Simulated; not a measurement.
# MoSSe/MoSSe/MoSSe (multilayer of trigonal-prismatic sheets): the gap up the ladder of methods, part 2 of 2

Aim: the gap of MoSSe/MoSSe/MoSSe (multilayer of trigonal-prismatic sheets) at several levels of theory on one structure, with the time that each takes.

Density functionals, hybrids and G0W0, plane waves, PAW. Known limits of the many-body steps: not at the basis limit; coarse mesh for a sheet; no spin-orbit coupling.

So far. Step 3 (PBE+SOC on the 9×9×1 mesh): The gap stands −0.02 eV against PBE. Step 4 (HSE06 on the 9×9×1 mesh): The gap stands +0.37 eV against PBE, and the conduction bottom moves to (0.333, 0.333, 0.000).

In doubt: masses and optical values from hybrid runs of this build are listed as unsure (step 6), which bears on the screening that GW takes from such a start.

## 5. G0W0@PBE, 9×9×1 mesh, 648 empty bands, screening to 70 eV, PAW set soft_1 files

Now the one-shot GW correction: screening in the RPA, then the self-energy of the levels asked for. This step takes PAW set soft_1 files.

This step: G0W0 on PBE, plane waves, PAW; PAW set soft_1.

File input.yaml:

```yaml
crystal:
  lattice:
    - [3.2134993904, 0.0, 0.0]
    - [-1.6067496952, 2.7829721071, 0.0]
    - [0.0, 0.0, 54.5]
  atoms:
    - { symbol: Mo, position: [0.3333333333, 0.6666666667, 0.3876923485] }
    - { symbol: S, position: [0.6666666667, 0.3333333333, 0.4158205254] }
    - { symbol: Se, position: [0.6666666667, 0.3333333333, 0.3563250647] }
    - { symbol: Mo, position: [0.6666666667, 0.3333333333, 0.5017292267] }
    - { symbol: S, position: [0.3333333333, 0.6666666667, 0.529844527] }
    - { symbol: Se, position: [0.3333333333, 0.6666666667, 0.4703934954] }
    - { symbol: Mo, position: [0.3333333333, 0.6666666667, 0.6155233242] }
    - { symbol: S, position: [0.6666666667, 0.3333333333, 0.6436749353] }
    - { symbol: Se, position: [0.6666666667, 0.3333333333, 0.5841645917] }
  periodic: [true, true, false]
kpoints:
  mp_grid: { grid: [9, 9, 1] }
hamiltonian:
  xc: pbe
  pseudopotentials: { kind: paw, paw: { folder: soft_1 } }
scf:
  occupations: { method: fixed }
  convergence: { dr2_threshold: 1.0e-10 }
gw:
  n_empty_bands: 648
  ecut_chi: 70.0
  qp_bands: [v3, c3]
  qp_kpoints: band_edges
  screening: { model: contour_deformation }
```

Launch:

```
> dft run input.yaml --threads 2 --pin off --max-ram 73728MiB --backend cuda --events-out ev --progress --plain --runs-dir out --devices 1 --max-vram 13GiB
```

Numbers of over 12 decimals in the logs are rounded to 6 here.

The program printed:

```text
GPUs: using 1 of 1 available (devices: 1).
[...]
GPU FFT provider: cuFFT
GPU libraries: cuBLAS 13.8.2, cuFFT 12.4.0, cuSOLVER 12.3.4
Crystal: 9 atoms, lattice volume = 487.398 Å³
Basis set: ecut = 420 eV, 9663 PW (Γ)
Bands: 65, of which v1, the nominal top of the filled ones, is band 54 counted from 1 (53 counted from 0)
Symmetry: 6 space group operations
[...]
k-points: 12 of 81 (time reversal used)
[...]
1    53     -5.4341   -18.6620     1.3832   -17.2574  0.7344    -5.4555    -5.4555  root
[...]
11    54     -4.9948   -18.9586     0.5068   -18.6135  0.7282    -4.8335    -4.8332  root
    11    55     -4.5754   -16.1112    -3.6627   -20.4661  0.7231    -3.8717    -3.8833  root
    11    56     -3.9475   -16.1225    -3.6690   -20.4737  0.7273    -3.2555    -3.2653  root
    11    57     -3.5968   -12.7594    -4.1538   -17.5107  0.7373    -2.9898    -2.9993  root
[key lines of the parts left out:]
SCF converged after 27 iterations
Free energy (F): -33988.454184 eV
Fermi energy:    -4.814767 eV
```

Run time: 4.9 min. Hardware: 1 × NVIDIA H100 80GB HBM3 (shared by 6 runs) with 2 threads of AMD EPYC 7R13 (Zen 3), shared host; peak memory 3.8 GiB; 6.9 min of CPU time.

This step gave:

* bands summed: 702
* plane waves in the screening matrix: 639
* G0W0 gap on the mesh: 0.7378 eV
* k of the valence top: 0, 0, 0
* k of the conduction bottom: 0.1111, 0.2222, 0
* starting gap on the mesh: 0.2393 eV
* least direct G0W0 gap on the computed points: 0.9499 eV

The gap on the mesh goes from 0.24 eV to 0.74 eV, a correction of +0.50 eV, though a band edge has moved to another state.

## 6. G0W0@HSE06, 9×9×1 mesh, 301 empty bands, screening to 42 eV, PAW set soft_1 files

The same correction from a different start measures what one shot leaves open. Bands and cutoff are not those of the step before, so part of the change comes from them.

This step: G0W0 on HSE06, plane waves, PAW; PAW set soft_1.

input.yaml: that of step 5 with these lines changed.

```diff
@@ -19,3 +19,3 @@
 hamiltonian:
-  xc: pbe
+  xc: hse06
   pseudopotentials: { kind: paw, paw: { folder: soft_1 } }
@@ -23,6 +23,5 @@
   occupations: { method: fixed }
-  convergence: { dr2_threshold: 1.0e-10 }
 gw:
-  n_empty_bands: 648
-  ecut_chi: 70.0
+  n_empty_bands: 301
+  ecut_chi: 42
   qp_bands: [v3, c3]
```

The program printed:

```text
GPUs: using 1 of 1 available (devices: 1).
[...]
GPU FFT provider: cuFFT
GPU libraries: cuBLAS 13.8.2, cuFFT 12.4.0, cuSOLVER 12.3.4
Crystal: 9 atoms, lattice volume = 487.398 Å³
Basis set: ecut = 420 eV, 9663 PW (Γ)
Bands: 65, of which v1, the nominal top of the filled ones, is band 54 counted from 1 (53 counted from 0)
Symmetry: 6 space group operations
[...]
k-points: 12 of 81 (time reversal used)
[...]
1    52     -6.4140   -18.9866     1.5895   -17.9458  0.7721    -5.8688    -5.8652  root
     1    53     -5.9228   -18.7747     1.6003   -17.7133  0.7684    -5.3874    -5.3839  root
[...]
11    54     -5.3319   -18.8080     0.7480   -18.6399  0.7626    -4.7555    -4.7520  root
    11    55     -4.5997   -15.9467    -3.1629   -19.9538  0.7586    -3.7435    -3.7555  root
    11    56     -3.8963   -15.9584    -3.1685   -19.9628  0.7622    -3.0495    -3.0605  root
    11    57     -3.3865   -12.3707    -3.7568   -16.7313  0.7704    -2.7757    -2.7827  root
[key lines of the parts left out:]
Free energy (F): -34000.407494 eV
Fermi energy:    -5.195950 eV
```

It took 7 min on 1 × NVIDIA H100 80GB HBM3 (shared by 6 runs) with 2 threads; peak memory 7.2 GiB; 9.9 min of CPU time.

This step gave:

| Property | Result |
| --- | --- |
| bands summed | 355 |
| plane waves in the screening matrix | 315 |
| G0W0 gap on the mesh | 0.8199 eV |
| k of the valence top | 0, 0, 0 |
| k of the conduction bottom | 0.1111, 0.2222, 0 |
| starting gap on the mesh | 0.5963 eV |
| least direct G0W0 gap on the computed points | 0.9965 eV |

Against the run with 9×9×1 mesh, 648 empty bands, screening to 70 eV, PAW set soft_1 files on PBE, the gap moves by +0.08 eV, while the start moved by +0.36 eV.

## 7. Gap and cost by level

Times are wall times on 1 × NVIDIA H100 80GB HBM3 (shared by 6 runs) with 2 threads of AMD EPYC 7R13 (Zen 3), shared host, good to a factor of about two. G0W0 rows are gaps on the mesh, lowered by the amount that the mesh misses the start's edges, a rough step that assumes the same correction there, and left as they are where G0W0 moved an edge. Each GW time includes its own self-consistent start, and the row with a band path holds that path's cost.

| level | mesh | empty bands, cutoff | gap (eV) | least direct gap (eV) | time |
| --- | --- | --- | --- | --- | --- |
| PBE | 9×9×1 | - | 0.23 | 0.42 | 8.8 s |
| PBE+SOC | 9×9×1 | - | 0.21 | 0.33 | 16 s |
| HSE06 | 9×9×1 | - | 0.60 | 0.73 | 2.2 min |
| G0W0@PBE | 9×9×1 | 648, 70 eV | 0.74 | - | 4.9 min |
| G0W0@HSE06 | 9×9×1 | 301, 42 eV | 0.82 | - | 7 min |

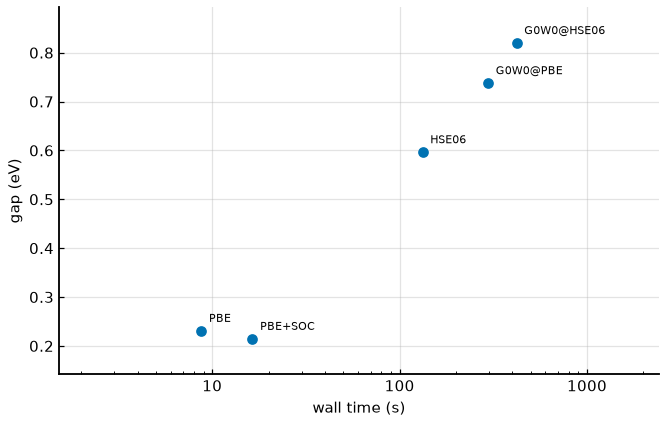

Gap against wall time for each level.

## 8. Outcome

| Quantity | Value |
| --- | --- |
| PBE | 0.23 eV |
| PBE+SOC | 0.21 eV |
| HSE06 | 0.60 eV |
| G0W0@PBE | 0.74 eV (702 bands) |
| G0W0@HSE06 | 0.82 eV (355 bands) |
| how G0W0 is read | gap on the mesh, lowered by the amount that the mesh misses the start's edges, a rough step that assumes the same correction there |
| known limits | not at the basis limit; coarse mesh for a sheet; no spin-orbit coupling |

In words: The lowest rung within 0.25 eV of G0W0@PBE is HSE06 (0.60 eV). Of the functionals, HSE06 lies nearest G0W0@PBE (−0.14 eV), at 0.45 times its time. The G0W0 values span 0.08 eV over their starting points, which themselves span 0.36 eV; the highest and lowest are at different counts of bands, so the spread is not like for like. Spin-orbit coupling changes the PBE gap by −0.02 eV; only rows marked SOC hold it. G0W0 puts an edge on another state, which the coupling can shift by another amount. The G0W0 rows differ in bands and cutoff, so their differences hold a basis part of either sign. Bands and cutoff are finite, so the gap is not at the basis limit. The miss can reach some tenths of an eV and take either sign; the mesh is an error of its own. The mesh in the plane is coarse for a sheet; gap and any exciton binding can still move on denser ones.

[Paths, hosts, dates, memory and timing lines, banners, echoed tables and standing remarks are left out of the program output.]

[Logs are printed without paths, hosts, clocks, repeated set-up lines and the standing remarks that a program may print on its own settings, such as how far it seeks lower states.]

[Runs of the session that timed out or met a known fault of the program may be left out.]

[Cells called generated may have been cut or substituted from an entry of the Crystallography Open Database or the Materials Project.]

[Hosts, paths, dates, database ids (printed as entryN), source tags and the programs' standing remarks are cut or masked in the printed files.]
